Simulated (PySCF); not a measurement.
# What a change does: NMR shielding calculation on C₄H₆F₂

System: C₄H₆F₂, SMILES FC1(F)CCC1.
Method of run 1: GIAO PBE0/pcSseg-1 NMR shielding, non-relativistic, IEF-PCM chloroform (PySCF 2.14.0).

The geometry comes from this level: GFN2-xTB, coordinate held. Text and figures count atoms from 1; the logs count them from 0 in places.

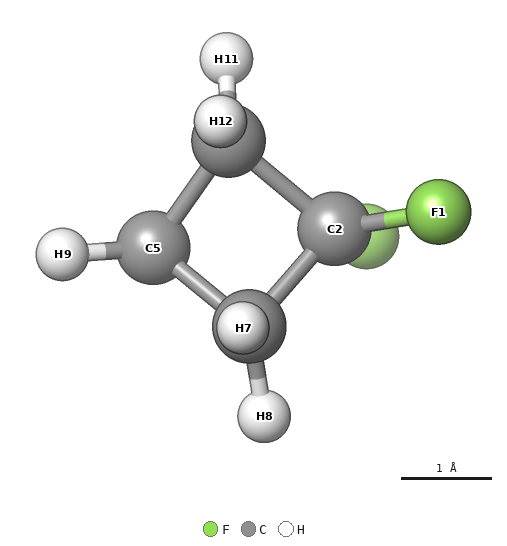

Fig. 1: The structure (ball-and-stick view, seen on its broad side; atoms are numbered from 1 in the order of the input).

### Input file, run 1
```
{"job": {"kind": "nmr", "xc": "PBE0", "basis": "pcSseg-1", "solvent": "chloroform", "every": 1, "pop": false}, "charge": 0, "multiplicity": 1}
F      2.249582    -0.057392     0.022431
C      0.936103    -0.008123     0.375320
F      0.927662     0.012316     1.723233
C      0.043986     1.038283    -0.279399
C     -1.081153     0.033799     0.029399
C     -0.040103    -1.060069    -0.244752
H      0.258439     1.125875    -1.337318
H      0.006965     2.022208     0.186741
H     -1.960367     0.057905    -0.611823
H     -1.375948     0.063623     1.072540
H     -0.133978    -2.011963     0.273631
H      0.172426    -1.204762    -1.295861
```

The first line tells a small driver script what to run in PySCF; the rest is the geometry in Å.

Launched with:
```bash
OMP_NUM_THREADS=1 python <driver script> task.json out
```

Hardware: 1 CPU thread, shared host.

### Output (run 1)
```
coarse grid: 10240 points
cycle   1  E = -355.1549515935  dE =  8.510e-01  |g| = 6.826e-01  |ddm| = 2.960e+00
cycle   2  E = -355.0995324727  dE =  5.542e-02  |g| = 9.306e-01  |ddm| = 8.243e-01
cycle   3  E = -355.2356390384  dE = -1.361e-01  |g| = 5.903e-02  |ddm| = 4.772e-01
cycle   4  E = -355.2361855658  dE = -5.465e-04  |g| = 3.248e-02  |ddm| = 6.316e-02
cycle   5  E = -355.2364175182  dE = -2.320e-04  |g| = 3.464e-03  |ddm| = 2.534e-02
cycle   6  E = -355.2364197193  dE = -2.201e-06  |g| = 1.449e-03  |ddm| = 3.614e-03
final grid: 100272 points
cycle   7  E = -355.2855997013  dE = -3.969e-05  |g| = 7.889e-03  |ddm| = 2.906e-02
cycle   8  E = -355.2855890399  dE =  1.066e-05  |g| = 1.111e-02  |ddm| = 1.329e-02
cycle   9  E = -355.2856133195  dE = -2.428e-05  |g| = 7.376e-04  |ddm| = 7.275e-03
cycle  10  E = -355.2856134064  dE = -8.682e-08  |g| = 2.487e-04  |ddm| = 6.099e-04
cycle  11  E = -355.2856134168  dE = -1.041e-08  |g| = 3.798e-05  |ddm| = 1.612e-04
cycle  12  E = -355.2856134170  dE = -2.548e-10  |g| = 1.338e-05  |ddm| = 3.419e-05
converged SCF energy = -355.2856134170

GIAO shielding tensors (ppm)
atom      isotropic    diamagn.    paramagn.     s11        s22        s33       span
  0 F      270.168     473.125    -202.958    183.098    291.948    335.457    152.359
  1 C       59.330     242.648    -183.318     40.783     49.311     87.895     47.112
  2 F      334.702     473.895    -139.193    250.824    363.473    389.808    138.984
  3 C      146.257     251.726    -105.469    129.959    145.106    163.706     33.747
  4 C      171.058     249.360     -78.302    152.458    173.251    187.464     35.006
  5 C      143.568     251.856    -108.289    126.569    141.154    162.980     36.411
  6 H       29.234      30.416      -1.182     26.715     27.322     33.664      6.949
  7 H       29.344      29.597      -0.253     25.724     26.138     36.171     10.447
  8 H       29.913      29.461       0.452     25.736     26.701     37.303     11.567
  9 H       29.990      30.530      -0.540     25.496     29.190     35.283      9.787
 10 H       29.304      29.744      -0.440     25.766     26.149     35.998     10.232
 11 H       29.238      30.498      -1.260     26.766     27.355     33.594      6.827
```

For run 2 the input was changed thus:
```diff
-F      2.249582    -0.057392     0.022431
-C      0.936103    -0.008123     0.375320
-F      0.927662     0.012316     1.723233
-C      0.043986     1.038283    -0.279399
-C     -1.081153     0.033799     0.029399
-C     -0.040103    -1.060069    -0.244752
-H      0.258439     1.125875    -1.337318
-H      0.006965     2.022208     0.186741
-H     -1.960367     0.057905    -0.611823
-H     -1.375948     0.063623     1.072540
-H     -0.133978    -2.011963     0.273631
-H      0.172426    -1.204762    -1.295861
+F      2.039224    -0.072654    -0.678448
+C      1.010286    -0.025951     0.208582
+F      1.600491    -0.023488     1.433055
+C     -0.002711     1.094206    -0.029971
+C     -1.099662     0.030765    -0.233775
+C     -0.069722    -1.089891     0.009643
+H      0.230531     1.698755    -0.902621
+H     -0.131701     1.738462     0.835815
+H     -1.531472     0.026720    -1.231029
+H     -1.898866     0.069422     0.501469
+H     -0.237264    -1.692614     0.898639
+H      0.122801    -1.738438    -0.841067
```

Predict how the results change.

With the same method and basis, run 2 lies 7.2 kcal/mol lower. The HOMO goes from −8.69 to −8.75 eV. The LUMO goes from 1.72 to 1.66 eV. The dipole moment goes from 2.73 to 2.77 D. Of all shieldings, the largest change is that of F3, by −57.2 ppm. The number of SCF iterations is the same.

### Output (run 2)
```
coarse grid: 10240 points
cycle   1  E = -355.1654420677  dE =  7.972e-01  |g| = 6.885e-01  |ddm| = 3.034e+00
cycle   2  E = -355.1095581206  dE =  5.588e-02  |g| = 9.390e-01  |ddm| = 8.433e-01
cycle   3  E = -355.2471930370  dE = -1.376e-01  |g| = 6.045e-02  |ddm| = 4.784e-01
cycle   4  E = -355.2477912247  dE = -5.982e-04  |g| = 3.179e-02  |ddm| = 6.239e-02
cycle   5  E = -355.2480137425  dE = -2.225e-04  |g| = 2.998e-03  |ddm| = 2.334e-02
cycle   6  E = -355.2480154546  dE = -1.712e-06  |g| = 1.088e-03  |ddm| = 3.034e-03
final grid: 100272 points
cycle   7  E = -355.2971200377  dE = -3.639e-05  |g| = 8.073e-03  |ddm| = 2.839e-02
cycle   8  E = -355.2971093063  dE =  1.073e-05  |g| = 1.128e-02  |ddm| = 1.294e-02
cycle   9  E = -355.2971343343  dE = -2.503e-05  |g| = 7.486e-04  |ddm| = 7.024e-03
cycle  10  E = -355.2971344273  dE = -9.301e-08  |g| = 2.387e-04  |ddm| = 5.973e-04
cycle  11  E = -355.2971344370  dE = -9.604e-09  |g| = 3.315e-05  |ddm| = 1.470e-04
cycle  12  E = -355.2971344372  dE = -2.066e-10  |g| = 1.112e-05  |ddm| = 3.100e-05
converged SCF energy = -355.2971344372

GIAO shielding tensors (ppm)
atom      isotropic    diamagn.    paramagn.     s11        s22        s33       span
  0 F      277.742     474.089    -196.346    189.092    301.879    342.257    153.165
  1 C       58.743     244.043    -185.301     31.171     49.931     95.126     63.956
  2 F      277.497     474.088    -196.591    188.834    301.358    342.299    153.465
  3 C      149.265     251.233    -101.968    128.190    140.932    178.673     50.482
  4 C      179.171     248.528     -69.356    166.093    185.010    186.410     20.317
  5 C      149.258     251.220    -101.962    128.180    140.915    178.678     50.498
  6 H       28.870      29.588      -0.717     25.628     27.270     33.714      8.086
  7 H       28.874      29.594      -0.720     25.640     27.279     33.703      8.064
  8 H       29.887      29.540       0.348     26.361     26.983     36.319      9.958
  9 H       29.890      29.531       0.360     26.358     26.980     36.333      9.975
 10 H       28.870      29.591      -0.721     25.631     27.279     33.699      8.068
 11 H       28.865      29.582      -0.717     25.618     27.266     33.711      8.092
```

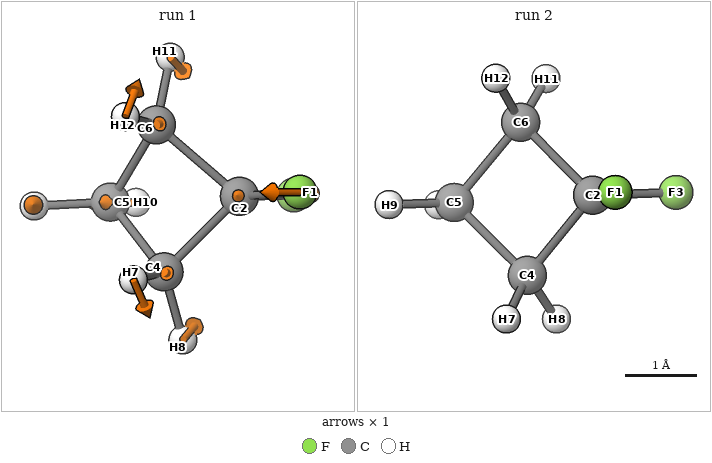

Fig. 2: The two input geometries at one scale (ball-and-stick view, seen at a tilt). The orange arrows on the first give the shifts of the atoms after the best rigid fit, at true length. The largest move after the best rigid fit is that of H10, 0.78 Å. Largest moves by element: H 0.78 Å, F 0.73 Å, C 0.27 Å. Among the contacts that change: C2–C6 1.563 → 1.529 Å, C2–F3 1.348 → 1.359 Å, C5–C6 1.535 → 1.541 Å, C2–C4 1.523 → 1.529 Å.

### The two runs side by side

```tsv
quantity	run 1	run 2
outcome	converged	converged
total energy (hartree)	−355.285613	−355.297134
HOMO (eV)	−8.69	−8.75
LUMO (eV)	1.72	1.66
dipole moment (D)	2.73	2.77
shielding of F1 (ppm)	270.2	277.7
shielding of C2 (ppm)	59.3	58.7
shielding of F3 (ppm)	334.7	277.5
shielding of C4 (ppm)	146.3	149.3
shielding of C5 (ppm)	171.1	179.2
shielding of C6 (ppm)	143.6	149.3
shielding of H8 (ppm)	29.3	28.9
SCF iterations	12	12
basis functions	132	132
wall time (shared host)	22 s	16 s
```

Hardware for the timed runs behind this: one thread of Arm Neoverse N1. The machines were shared with other jobs.
